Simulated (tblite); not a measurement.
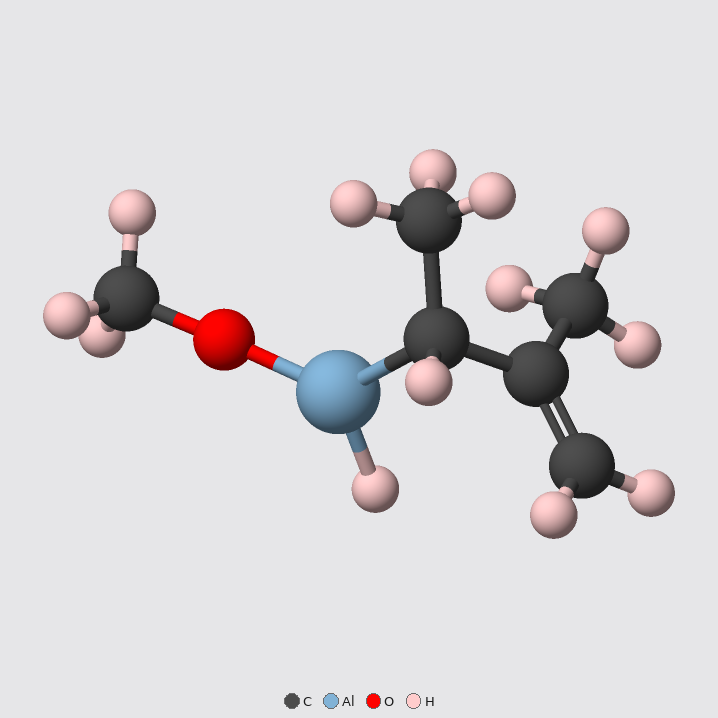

(Drawn from a calculation with tblite.)

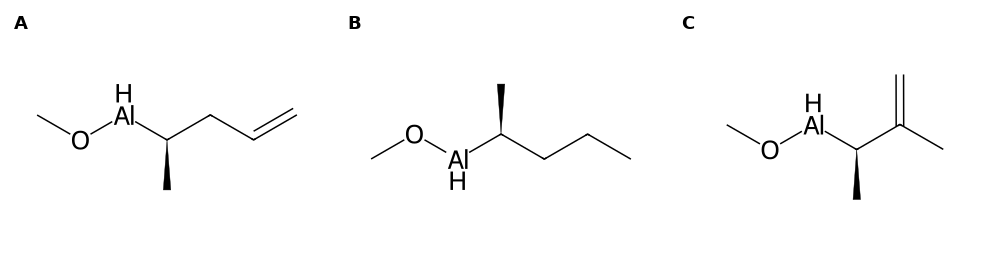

**Which structural formula matches the 3D model?**

C, `C=C(C)[C@@H](C)[AlH][O]C`.

Time and hardware: 3 timed runs behind this (inputs of 21 to 23 atoms) needed 0.74 to 0.83 s of wall time each, on one thread of Intel Xeon 6975P-C. The hosts were shared, so the times are rough.
